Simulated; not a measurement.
# KZn5Pd: one candidate structure, part 2 of 3

Aim: relax KZn5Pd from this start, TbIn5Rh type (P4/mmm, No. 123), and see where it ends.

DFT PBE, scalar-relativistic, plane waves, PAW. Earlier steps stand in the parts before.

**3. Rough relaxation on the coarse mesh (candidate A)**

Edit input.yaml of step 2 so:

```diff
@@ -26 +26,6 @@
   eigenvalues: true
+relax:
+  adjacent_minimum: "off"
+  f_tol: 0.04
+  max_steps: 70
+  cell: { stress_tol: 0.4 }
```

On the command line:

```console
$ dft run input.yaml --threads 1 --pin off --max-ram 2560MiB --backend cpu --events-out ev --progress --plain --runs-dir out
```

What it wrote:

```text
Warning: RAYON_NUM_THREADS=1 ignored (pool sized by the plan → 1); use --threads N
Engine: dft, x86_64-unknown-linux-gnu
Pseudopotentials: kind: paw
Pseudopotential: K, paw, valence charge 9, recommended cutoff 420 eV (normal), K.paw
Pseudopotential: Zn, paw, valence charge 12, recommended cutoff 420 eV (normal), Zn.paw
Pseudopotential: Pd, paw, valence charge 18, recommended cutoff 420 eV (normal), Pd.paw
Functional definition: PBE
  parameter kappa = 0.804
  parameter beta = 0.06672455060314922
  exchange = pbe_x(kappa = kappa, mu = beta*pi^2/3)
  correlation = pbe_c(beta = beta)
Crystal: 7 atoms, lattice volume = 121.506 Å³
Basis set: ecut = 420 eV, 2347 PW (Γ), exchange–correlation on 60×60×96 points (8 copies of the dense FFT grid, shifted against one another)
Bands: 53, of which v1, the nominal top of the filled ones, is band 44 counted from 1 (43 counted from 0)
Symmetry: 16 space group operations
Space group: P4/mmm (ITA 123), of the structure as read, at distance tolerance 5.0e-5 Å
k-points: 18 of 64
Non-local potential: K, projectors of the file, l = 0: 3, l = 1: 2, l = 2: 2
Non-local potential: Zn, projectors of the file, l = 0: 2, l = 1: 2, l = 2: 3, l = 3: 1
Non-local potential: Pd, projectors of the file, l = 0: 2, l = 1: 2, l = 2: 2, l = 3: 1
PAW form: soft (Blöchl's): semilocal exchange-correlation on the pseudo side does not see the compensation charge
PAW one-centre angular grid: K, 110 points (default); XC on 64 Gauss nodes
PAW one-centre angular grid: Zn, 590 points (default); XC on 64 Gauss nodes
PAW one-centre angular grid: Pd, 590 points (default); XC on 64 Gauss nodes
Initial density: superposition of atomic densities (neutral atoms: chi_scale 0, normalization atom), corrected by the library's trained network
Initial wavefunctions: pseudopotential atomic-orbital guess
Functional: x = pbe(κ = 0.804, μ = 0.2195149727645171), c = pbe(β = 0.06672455060314922)
SCF iter   1: F=—  HF=-25104.702236 eV  |F-HF|=—  |Δ(HF+E_count)|=         —  Δρ=2.57e-3  dr2=1.94e-2  ethr=1.77e-3  ⟨swp⟩=8.8  Hψ=4106  notcnv=0  defer=9
preconditioner: auto → Kerker (q_TF=auto, 2.581 Å⁻¹)  [metal: Δε(μ)=0.036 eV  Ē_g=11.086 eV  σ=0.100 eV  W_gap=0.20  n_scr=36 (ndim 8)  ℏωp=29.9 eV  f_vac=0.009  D(μ)=2.00/eV (n_scr^D=6)]
SCF iter   2: F=—  HF=-25104.701311 eV  |F-HF|=—  |Δ(HF+E_count)|=   9.25e-4  Δρ=1.58e-3  dr2=1.21e-2  ethr=2.23e-5  ⟨swp⟩=2.0  Hψ=1398  notcnv=0  defer=10
SCF iter   3: F=—  HF=-25104.700420 eV  |F-HF|=—  |Δ(HF+E_count)|=   8.91e-4  Δρ=1.66e-3  dr2=3.10e-3  ethr=1.39e-5  ⟨swp⟩=2.0  Hψ=1512  notcnv=0  defer=11
SCF iter   4: F=—  HF=-25104.698918 eV  |F-HF|=—  |Δ(HF+E_count)|=   1.50e-3  Δρ=5.26e-4  dr2=3.75e-4  ethr=3.56e-6  ⟨swp⟩=2.0  Hψ=1515  notcnv=0  defer=11
SCF iter   5: F=—  HF=-25104.698968 eV  |F-HF|=—  |Δ(HF+E_count)|=   5.03e-5  Δρ=4.83e-4  dr2=5.45e-4  ethr=4.31e-7  ⟨swp⟩=2.0  Hψ=1656  notcnv=0  defer=11
SCF iter   6: F=—  HF=-25104.698900 eV  |F-HF|=—  |Δ(HF+E_count)|=   6.82e-5  Δρ=1.46e-4  dr2=7.36e-5  ethr=4.31e-7  ⟨swp⟩=2.0  Hψ=1018  notcnv=0  defer=11
SCF iter   7: F=—  HF=-25104.698939 eV  |F-HF|=—  |Δ(HF+E_count)|=   3.94e-5  Δρ=5.43e-5  dr2=5.35e-6  ethr=8.46e-8  ⟨swp⟩=2.3  Hψ=1520  notcnv=0  defer=11
SCF iter   8: F=—  HF=-25104.698942 eV  |F-HF|=—  |Δ(HF+E_count)|=   2.83e-6  Δρ=3.82e-5  dr2=1.94e-6  ethr=6.15e-9  ⟨swp⟩=2.0  Hψ=1517  notcnv=0  defer=11
SCF iter   9: F=—  HF=-25104.698942 eV  |F-HF|=—  |Δ(HF+E_count)|=   4.65e-7  Δρ=2.05e-5  dr2=5.14e-7  ethr=2.23e-9  ⟨swp⟩=2.0  Hψ=1524  notcnv=0  defer=11
SCF iter  10: F=-25104.698942 eV  HF=-25104.698942 eV  |F-HF|=7.88e-9  |Δ(HF+E_count)|=   3.35e-9  Δρ=4.32e-6  dr2=2.59e-8  ethr=1.15e-10  ⟨swp⟩=8.2  Hψ=4860  notcnv=0
SCF 1 converged in 10 iterations: F = -25104.698942 eV  dr2 = 2.59e-8
relax step   1: F+E_penalty+E_count = -25104.69894171 eV  Δ(F+E_penalty+E_count) = +0.000e0 eV  max|allowed force component| = 6.382e-2 eV/Å  Δτ_max = 0.0000 Å  P = +11.143 GPa  Ω = 121.506 Å³  (10 SCF iters, dr2 threshold 1.00e-7 eV, accepted)
Crystal: 7 atoms, lattice volume = 137.814 Å³
Basis set: ecut = 420 eV, 2711 PW (Γ), exchange–correlation on 60×60×96 points (8 copies of the dense FFT grid, shifted against one another)
Initial density: handed on by an earlier stage of this run
Initial wavefunctions: those handed on with the density
iter 1 solved again at ethr=2.10e-3 eV; its pass at ethr=3.10e-3 eV (dr2=1.82e0 eV) is discarded
SCF iter   1: F=—  HF=-25105.644328 eV  |F-HF|=—  |Δ(HF+E_count)|=         —  Δρ=1.94e-2  dr2=1.83e0  ethr=2.10e-3  ⟨swp⟩=1.0  Hψ=5259  notcnv=0
preconditioner: auto → LDOS  [metal: Δε(μ)=0.049 eV  Ē_g=10.160 eV  σ=0.100 eV  W_gap=0.27  n_scr=36 (ndim 8)  ℏωp=27.8 eV  f_vac=0.014  D(μ)=3.51/eV (n_scr^D=20)  β→1.0]
SCF iter   2: F=—  HF=-25105.401258 eV  |F-HF|=—  |Δ(HF+E_count)|=   2.43e-1  Δρ=1.32e-2  dr2=1.66e-1  ethr=2.10e-3  ⟨swp⟩=4.3  Hψ=1836  notcnv=0
SCF iter   3: F=—  HF=-25105.374736 eV  |F-HF|=—  |Δ(HF+E_count)|=   2.65e-2  Δρ=8.36e-3  dr2=7.30e-2  ethr=1.91e-4  ⟨swp⟩=2.2  Hψ=1855  notcnv=0  defer=59
SCF iter   4: F=—  HF=-25105.348180 eV  |F-HF|=—  |Δ(HF+E_count)|=   2.66e-2  Δρ=2.64e-3  dr2=2.37e-2  ethr=8.39e-5  ⟨swp⟩=2.0  Hψ=1455  notcnv=0  defer=59
SCF iter   5: F=—  HF=-25105.345112 eV  |F-HF|=—  |Δ(HF+E_count)|=   3.07e-3  Δρ=6.31e-4  dr2=1.53e-3  ethr=2.72e-5  ⟨swp⟩=1.7  Hψ=1118  notcnv=0  defer=59
SCF iter   6: F=—  HF=-25105.345140 eV  |F-HF|=—  |Δ(HF+E_count)|=   2.80e-5  Δρ=4.17e-4  dr2=2.55e-4  ethr=1.75e-6  ⟨swp⟩=2.0  Hψ=1497  notcnv=0  defer=59
SCF iter   7: F=—  HF=-25105.345059 eV  |F-HF|=—  |Δ(HF+E_count)|=   8.10e-5  Δρ=1.90e-4  dr2=3.03e-5  ethr=2.93e-7  ⟨swp⟩=2.0  Hψ=1535  notcnv=0  defer=59
SCF iter   8: F=—  HF=-25105.345052 eV  |F-HF|=—  |Δ(HF+E_count)|=   6.10e-6  Δρ=5.60e-5  dr2=4.54e-6  ethr=3.48e-8  ⟨swp⟩=2.2  Hψ=1515  notcnv=0  defer=59
SCF iter   9: F=-25105.345054 eV  HF=-25105.345054 eV  |F-HF|=1.87e-8  |Δ(HF+E_count)|=   1.33e-6  Δρ=2.06e-5  dr2=4.20e-7  ethr=8.05e-10  ⟨swp⟩=9.3  Hψ=5222  notcnv=0
SCF 2 converged in 9 iterations: F = -25105.345054 eV  dr2 = 4.20e-7
relax step   2: F+E_penalty+E_count = -25105.34505384 eV  Δ(F+E_penalty+E_count) = -6.461e-1 eV  max|allowed force component| = 3.669e-2 eV/Å  Δτ_max = 0.0554 Å  P = +2.675 GPa  Ω = 137.814 Å³  energy of the carried Pulay correction = -7.586e-3 eV  (9 SCF iters, dr2 threshold 7.00e-7 eV, accepted)
Crystal: 7 atoms, lattice volume = 144.347 Å³
Basis set: ecut = 420 eV, 2873 PW (Γ), exchange–correlation on 60×60×96 points (8 copies of the dense FFT grid, shifted against one another)
iter 1 solved again at ethr=3.17e-4 eV; its pass at ethr=3.10e-3 eV (dr2=2.76e-1 eV) is discarded
SCF iter   1: F=—  HF=-25105.456878 eV  |F-HF|=—  |Δ(HF+E_count)|=         —  Δρ=7.36e-3  dr2=2.77e-1  ethr=3.17e-4  ⟨swp⟩=1.4  Hψ=5274  notcnv=0
preconditioner: auto → LDOS  [metal: Δε(μ)=0.020 eV  Ē_g=9.890 eV  σ=0.100 eV  W_gap=0.11  n_scr=36 (ndim 8)  ℏωp=27.1 eV  f_vac=0.014  D(μ)=3.91/eV (n_scr^D=28)  β→1.0]
SCF iter   2: F=—  HF=-25105.421215 eV  |F-HF|=—  |Δ(HF+E_count)|=   3.57e-2  Δρ=4.17e-3  dr2=1.88e-2  ethr=3.17e-4  ⟨swp⟩=2.6  Hψ=1391  notcnv=0
SCF iter   3: F=—  HF=-25105.419943 eV  |F-HF|=—  |Δ(HF+E_count)|=   1.27e-3  Δρ=3.07e-3  dr2=1.26e-2  ethr=2.16e-5  ⟨swp⟩=2.0  Hψ=1862  notcnv=0  defer=3
SCF iter   4: F=—  HF=-25105.415890 eV  |F-HF|=—  |Δ(HF+E_count)|=   4.05e-3  Δρ=1.13e-3  dr2=4.17e-3  ethr=1.45e-5  ⟨swp⟩=2.0  Hψ=1402  notcnv=0  defer=3
SCF iter   5: F=—  HF=-25105.415363 eV  |F-HF|=—  |Δ(HF+E_count)|=   5.27e-4  Δρ=2.46e-4  dr2=2.88e-4  ethr=4.80e-6  ⟨swp⟩=2.0  Hψ=1016  notcnv=0  defer=3
SCF iter   6: F=—  HF=-25105.415270 eV  |F-HF|=—  |Δ(HF+E_count)|=   9.35e-5  Δρ=1.60e-4  dr2=4.80e-5  ethr=3.31e-7  ⟨swp⟩=2.1  Hψ=1515  notcnv=0  defer=3
SCF iter   7: F=—  HF=-25105.415263 eV  |F-HF|=—  |Δ(HF+E_count)|=   6.94e-6  Δρ=7.41e-5  dr2=5.73e-6  ethr=5.52e-8  ⟨swp⟩=2.0  Hψ=1537  notcnv=0  defer=3
SCF iter   8: F=—  HF=-25105.415264 eV  |F-HF|=—  |Δ(HF+E_count)|=   8.51e-7  Δρ=4.97e-5  dr2=3.35e-6  ethr=6.59e-9  ⟨swp⟩=2.5  Hψ=1628  notcnv=0  defer=3
SCF iter   9: F=-25105.415263 eV  HF=-25105.415263 eV  |F-HF|=3.75e-8  |Δ(HF+E_count)|=   9.22e-7  Δρ=8.69e-6  dr2=9.39e-8  ethr=8.05e-10  ⟨swp⟩=8.5  Hψ=4988  notcnv=0
SCF 3 converged in 9 iterations: F = -25105.415263 eV  dr2 = 9.39e-8
relax step   3: F+E_penalty+E_count = -25105.41526269 eV  Δ(F+E_penalty+E_count) = -7.021e-2 eV  max|allowed force component| = 3.833e-2 eV/Å  Δτ_max = 0.0293 Å  P = +0.721 GPa  Ω = 144.347 Å³  energy of the carried Pulay correction = -1.037e-2 eV  (9 SCF iters, dr2 threshold 7.00e-7 eV, accepted)
Crystal: 7 atoms, lattice volume = 147.340 Å³
Basis set: ecut = 420 eV, 2921 PW (Γ), exchange–correlation on 60×60×96 points (8 copies of the dense FFT grid, shifted against one another)
iter 1 solved again at ethr=6.55e-5 eV; its pass at ethr=3.10e-3 eV (dr2=5.70e-2 eV) is discarded
SCF iter   1: F=—  HF=-25105.431896 eV  |F-HF|=—  |Δ(HF+E_count)|=         —  Δρ=3.30e-3  dr2=5.79e-2  ethr=6.55e-5  ⟨swp⟩=1.2  Hψ=4423  notcnv=0
preconditioner: auto → LDOS  [metal: Δε(μ)=0.019 eV  Ē_g=9.806 eV  σ=0.100 eV  W_gap=0.11  n_scr=36 (ndim 8)  ℏωp=26.8 eV  f_vac=0.013  D(μ)=3.88/eV (n_scr^D=28)  β→1.0]
SCF iter   2: F=—  HF=-25105.424637 eV  |F-HF|=—  |Δ(HF+E_count)|=   7.26e-3  Δρ=1.82e-3  dr2=3.83e-3  ethr=6.55e-5  ⟨swp⟩=2.1  Hψ=1139  notcnv=0
SCF iter   3: F=—  HF=-25105.424421 eV  |F-HF|=—  |Δ(HF+E_count)|=   2.16e-4  Δρ=1.35e-3  dr2=2.56e-3  ethr=4.40e-6  ⟨swp⟩=2.0  Hψ=1741  notcnv=0
SCF iter   4: F=—  HF=-25105.423617 eV  |F-HF|=—  |Δ(HF+E_count)|=   8.05e-4  Δρ=5.26e-4  dr2=8.77e-4  ethr=2.94e-6  ⟨swp⟩=2.0  Hψ=1499  notcnv=0
SCF iter   5: F=—  HF=-25105.423498 eV  |F-HF|=—  |Δ(HF+E_count)|=   1.19e-4  Δρ=1.19e-4  dr2=6.85e-5  ethr=1.01e-6  ⟨swp⟩=2.1  Hψ=1092  notcnv=0
SCF iter   6: F=—  HF=-25105.423382 eV  |F-HF|=—  |Δ(HF+E_count)|=   1.16e-4  Δρ=7.48e-5  dr2=1.03e-5  ethr=7.87e-8  ⟨swp⟩=2.1  Hψ=1545  notcnv=0
SCF iter   7: F=—  HF=-25105.423380 eV  |F-HF|=—  |Δ(HF+E_count)|=   1.79e-6  Δρ=3.17e-5  dr2=1.05e-6  ethr=1.19e-8  ⟨swp⟩=2.0  Hψ=1540  notcnv=0
SCF iter   8: F=—  HF=-25105.423380 eV  |F-HF|=—  |Δ(HF+E_count)|=   3.39e-7  Δρ=2.68e-5  dr2=9.04e-7  ethr=8.05e-10  ⟨swp⟩=9.2  Hψ=4553  notcnv=0
SCF iter   9: F=-25105.423380 eV  HF=-25105.423380 eV  |F-HF|=9.28e-9  |Δ(HF+E_count)|=   2.90e-7  Δρ=5.56e-6  dr2=2.58e-8  ethr=8.05e-10  ⟨swp⟩=3.9  Hψ=4342  notcnv=0
SCF 4 converged in 9 iterations: F = -25105.423380 eV  dr2 = 2.58e-8
relax step   4: F+E_penalty+E_count = -25105.42337983 eV  Δ(F+E_penalty+E_count) = -8.117e-3 eV  max|allowed force component| = 1.592e-2 eV/Å  Δτ_max = 0.0182 Å  P = +0.053 GPa  Ω = 147.340 Å³  energy of the carried Pulay correction = -1.159e-2 eV  (9 SCF iters, dr2 threshold 7.00e-7 eV, accepted)
Basis set: ecut = 420 eV, 2921 PW (Γ), exchange–correlation on 60×60×100 points (8 copies of the dense FFT grid, shifted against one another)
Initial wavefunctions: pseudopotential atomic-orbital guess (no wavefunctions were taken with the density)
iter 1 solved again at ethr=4.96e-7 eV; its pass at ethr=3.10e-3 eV (dr2=4.31e-4 eV) is discarded
SCF iter   1: F=—  HF=-25105.403869 eV  |F-HF|=—  |Δ(HF+E_count)|=         —  Δρ=1.69e-3  dr2=1.37e-4  ethr=4.96e-7  ⟨swp⟩=2.8  Hψ=6208  notcnv=0
preconditioner: auto → LDOS  [metal: Δε(μ)=0.049 eV  Ē_g=9.786 eV  σ=0.100 eV  W_gap=0.27  n_scr=36 (ndim 8)  ℏωp=26.8 eV  f_vac=0.013  D(μ)=3.94/eV (n_scr^D=28)  β→1.0]
SCF iter   2: F=—  HF=-25105.436300 eV  |F-HF|=—  |Δ(HF+E_count)|=   3.24e-2  Δρ=1.54e-4  dr2=4.84e-5  ethr=1.57e-7  ⟨swp⟩=2.0  Hψ=1656  notcnv=0
SCF iter   3: F=—  HF=-25105.436232 eV  |F-HF|=—  |Δ(HF+E_count)|=   6.88e-5  Δρ=1.15e-4  dr2=1.46e-5  ethr=5.56e-8  ⟨swp⟩=2.1  Hψ=1703  notcnv=0
SCF iter   4: F=—  HF=-25105.436234 eV  |F-HF|=—  |Δ(HF+E_count)|=   2.61e-6  Δρ=4.86e-5  dr2=2.35e-6  ethr=1.68e-8  ⟨swp⟩=2.0  Hψ=1589  notcnv=0
SCF iter   5: F=—  HF=-25105.436235 eV  |F-HF|=—  |Δ(HF+E_count)|=   2.72e-7  Δρ=2.21e-5  dr2=9.44e-7  ethr=2.70e-9  ⟨swp⟩=2.0  Hψ=1530  notcnv=0
SCF iter   6: F=—  HF=-25105.436235 eV  |F-HF|=—  |Δ(HF+E_count)|=   3.22e-7  Δρ=4.20e-6  dr2=4.10e-8  ethr=1.08e-9  ⟨swp⟩=2.0  Hψ=1096  notcnv=0
SCF iter   7: F=—  HF=-25105.436235 eV  |F-HF|=—  |Δ(HF+E_count)|=   2.99e-8  Δρ=1.70e-6  dr2=4.69e-9  ethr=4.72e-11  ⟨swp⟩=2.0  Hψ=1504  notcnv=0
SCF iter   8: F=-25105.436235 eV  HF=-25105.436235 eV  |F-HF|=2.20e-9  |Δ(HF+E_count)|=  9.46e-11  Δρ=1.15e-6  dr2=2.41e-9  ethr=5.15e-12  ⟨swp⟩=4.3  Hψ=3302  notcnv=0
SCF 5 converged in 8 iterations: F = -25105.436235 eV  dr2 = 2.41e-9
relax step   5: F+E_penalty+E_count = -25105.43623495 eV  Δ(F+E_penalty+E_count) = -1.286e-2 eV  max|allowed force component| = 1.693e-2 eV/Å  Δτ_max = 0.0000 Å  P = +0.133 GPa  Ω = 147.340 Å³  stress off target by 1.70e-1 GPa  SCF on the basis re-selected at this cell (its energy is not comparable with the rows above)  (8 SCF iters)
basis re-selected at this cell: Δ(F+E_penalty+E_count) = -1.286e-2 eV, ΔP = +0.080 GPa vs the last step (what re-selecting the basis moved, of the pressure what is left beyond the Pulay correction that the steps carried, after the strain that the cell walked since its last selection, with what the two solves' SCF thresholds leave and, on support functions, any second-order correction that the steps lacked; it is no measure of the basis error at this ecutwfc). The dense FFT grid was sized anew with the basis: this SCF ran on 30×30×50 points, the steps before it on 30×30×48, so part of this shift can come from that change (see relax.cell in the input reference). This SCF's stress stands 1.70e-1 GPa from its target on what of the cell is left free (relax.cell.stress_tol is 4.00e-1 GPa) and its largest allowed force component is 1.69e-2 eV/Å (relax.f_tol is 4.00e-2 eV/Å): within both
SCF converged after 8 iterations
Free energy (F): -25105.436235 eV
Harris-Foulkes:  -25105.436235 eV  (|F-HF|=2.20e-9)
Internal energy: -25105.416512 eV  (E = F + TS)
E sigma→0 (E₀):  -25105.426373 eV
Entropy (-TS):   -0.019723 eV (-2.818 meV/atom)
Fermi energy:    8.195042 eV
--- Per-component energies (eV) ---
  E_band       = -314.932509
  E_kinetic    = 1421.106410
  E_local      = -12763.060885  (includes V_loc(G=0)·N_el)
  E_nonlocal   = 3289.458835
  E_hartree    = 5349.645135
  E_xc         = -987.535688
  E_vxc        = -632.480750  (∫ρ·V_xc dr)
  E_paw        = -13662.854886  (= ΣΔE_a)
  E_vpaw       = -2329.245626  (= ΣTr[D̂ρ^β])
  E_aug_tail   = -0.001698  (compensation charges beyond the density's cutoff)
  E_ewald      = -7752.173734
  E_smearing   = -0.019723  (= −TS)
  E_closure    = -0.000000  (closes the sum)
  Σ components = -25105.436235   (vs F -25105.436235, Δ=0.00e0)
--- Forces (eV/Å), atoms counted from 1 ---
  atom   1  K      0.00000000     0.00000000     0.00000000
  atom   2  Zn    -0.00000000    -0.00000000    -0.00000000
  atom   3  Zn     0.00000000     0.00000000     0.01692973
  atom   4  Zn    -0.00000000     0.00000000     0.01692973
  atom   5  Zn    -0.00000000     0.00000000    -0.01692973
  atom   6  Zn     0.00000000     0.00000000    -0.01692973
  atom   7  Pd    -0.00000000     0.00000000     0.00000000
  max |Σ_I F_I| component: 6.94e-18 eV/Å
--- Stress (GPa, compression-positive) ---
        0.114198       0.000000       0.000000
        0.000000       0.114198      -0.000000
        0.000000      -0.000000       0.170397
  P = ⅓ Tr σ = 0.1329 GPa (1.329 kbar)
--- Band table (eV; the first three rows and the last of 18) ---
  k-point 0: bands = ["-76.3632", "-42.1292", "-42.1292", "-42.0459", "-22.0532", "-5.6653", "-5.6539", "-5.6539", "0.5280", "0.8789", "0.8923", "0.9580", "1.0289", "1.0755", "1.0755", "1.1001", "1.1001", "1.1216", "1.1515", "1.1601", "1.1661", "1.2251", "1.2648", "1.2648", "1.3086", "1.3398", "1.3398", "1.4049", "1.4755", "1.5031", "1.5031", "1.5744", "1.5910", "1.6077", "3.8151", "3.8178", "4.0105", "4.9874", "4.9874", "5.5921", "5.6832", "8.4544", "8.4544", "8.8691", "9.9410", "11.4186", "11.4192", "11.4192", "11.5448", "11.6605", "12.3288", "12.3288", "13.1803"]
  k-point 1: bands = ["-76.3632", "-42.1292", "-42.1292", "-42.0459", "-22.0532", "-5.6684", "-5.6539", "-5.6539", "0.6551", "0.8918", "0.9244", "0.9667", "1.0160", "1.0160", "1.0522", "1.0934", "1.1308", "1.1396", "1.1719", "1.1719", "1.1797", "1.1976", "1.2705", "1.2705", "1.3327", "1.3471", "1.3471", "1.4000", "1.4755", "1.4768", "1.4768", "1.5817", "1.5910", "1.6077", "2.7092", "4.0111", "4.9322", "4.9933", "4.9933", "5.5921", "5.9808", "8.5061", "8.5061", "8.7922", "9.5306", "9.7903", "10.8418", "10.8418", "12.2378", "12.6282", "13.2817", "13.2817", "14.1850"]
  k-point 2: bands = ["-76.3632", "-42.1292", "-42.1292", "-42.0459", "-22.0532", "-5.6715", "-5.6539", "-5.6539", "0.8086", "0.9064", "0.9754", "0.9777", "0.9900", "0.9900", "1.0709", "1.0765", "1.0797", "1.1277", "1.1911", "1.2005", "1.2005", "1.2127", "1.2977", "1.2977", "1.3482", "1.3533", "1.3533", "1.3963", "1.4399", "1.4399", "1.4753", "1.5884", "1.5910", "1.6077", "2.1647", "4.0116", "4.9993", "4.9993", "5.2308", "5.5921", "6.9197", "8.0758", "8.5652", "8.5652", "8.7153", "9.7019", "10.5058", "10.5058", "13.1411", "13.3760", "13.5547", "14.0444", "14.5997"]
  k-point 17: bands = ["-76.3632", "-42.1297", "-42.1297", "-42.0457", "-22.0456", "-5.7479", "-5.7479", "-5.6335", "0.8916", "0.9829", "0.9835", "0.9835", "1.0572", "1.0572", "1.0628", "1.0680", "1.0680", "1.1021", "1.1591", "1.1701", "1.2547", "1.2547", "1.3022", "1.3137", "1.3200", "1.3200", "1.3454", "1.3874", "1.3874", "1.4599", "1.5009", "1.5564", "1.5564", "4.3901", "4.3901", "4.5304", "4.5304", "4.6374", "4.7945", "5.1587", "5.4472", "5.9995", "7.1881", "7.1881", "7.5889", "7.6204", "9.8543", "9.8543", "10.9002", "12.3308", "12.3308", "12.8978", "14.9087"]
--- Relaxed structure (4 steps of the walk, 4 accepted, 1 SCFs on fresh bases) ---
  F+E_penalty+E_count = -25105.43623495 eV   max|allowed force component| = 1.693e-2 eV/Å   (the final SCF, on the basis selected at the relaxed cell)
  cell:  # Å, volume = 147.3399 Å³
    - [4.469428916650879, -1.640944285000499e-33, 0.0]
    - [-1.640944285000499e-33, 4.469428916650879, 0.0]
    - [0.0, 0.0, 7.37591989866538]
  atoms:
    - { symbol: K, position: [-1.161308222685172e-35, -1.3242988504304592e-36, 2.9057779984178434e-19] }
    - { symbol: Zn, position: [0.49999999999999994, 0.49999999999999994, 2.9057779984178434e-19] }
    - { symbol: Zn, position: [-2.230934217263619e-35, 0.49999999999999994, 0.3169888899708345] }
    - { symbol: Zn, position: [0.49999999999999994, 1.528037135112053e-36, 0.3169888899708345] }
    - { symbol: Zn, position: [-2.3022426169021821e-35, 0.49999999999999994, 0.6830111100291653] }
    - { symbol: Zn, position: [0.49999999999999994, 1.528037135112053e-36, 0.6830111100291653] }
    - { symbol: Pd, position: [-2.801401414372125e-35, -4.176634835972986e-36, 0.5] }
```

Wall time 71 s (1 thread of Intel Xeon at 2.70GHz, shared host); peak memory 0.49 GiB.

Relaxation path:

| step | energy from step 1 (eV/cell) | largest force component (eV/Å) | pressure (GPa) | volume (Å³) |
| --- | --- | --- | --- | --- |
| 1 | 0.0000 | 0.0638 | 11.14 | 121.51 |
| 2 | -0.6461 | 0.0367 | 2.68 | 137.81 |
| 3 | -0.7163 | 0.0383 | 0.72 | 144.35 |
| 4 | -0.7244 | 0.0159 | 0.05 | 147.34 |
| 5 | -0.7373 | 0.0169 | 0.13 | 147.34 |

Step 1 is the start. Step 5 repeats the geometry before it on a plane-wave basis chosen anew for that cell, so its energy need not be comparable with the rows above.

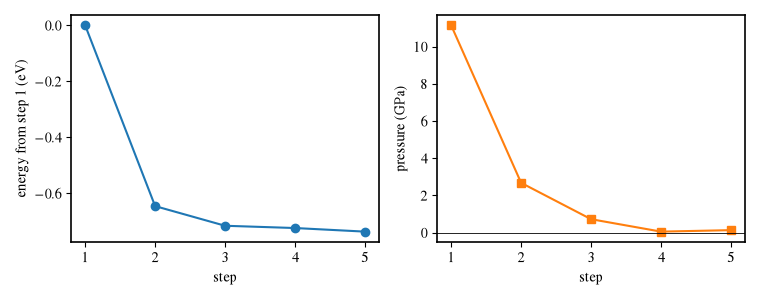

Energy and pressure along the relaxation.

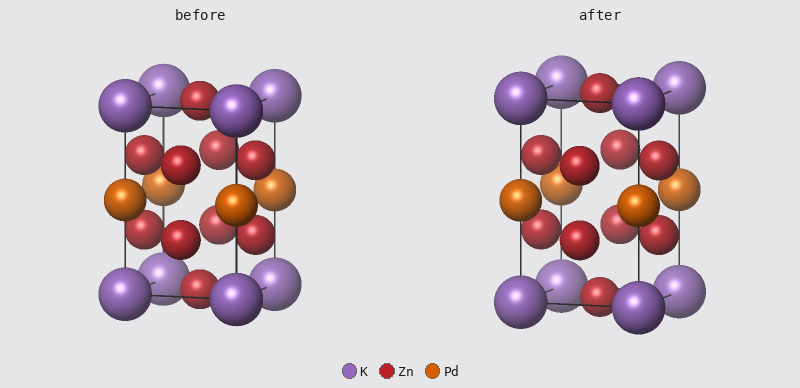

The structure before (left) and after (right) the relaxation, drawn at the same scale.

|  | before | after | change |
| --- | --- | --- | --- |
| a (Å) | 4.220 | 4.469 | +5.9 % |
| b (Å) | 4.220 | 4.469 | +5.9 % |
| c (Å) | 6.823 | 7.376 | +8.1 % |
| volume (Å³/atom) | 17.36 | 21.05 | +21.3 % |
| shortest distance (Å) | 2.506 | 2.611 | +4.2 % |
| space group (0.01 Å) | P4/mmm | P4/mmm | same |

The run keeps the 16 symmetry operations of the start, so it could not have lowered the symmetry.

(Continued in part 3 of 3.)
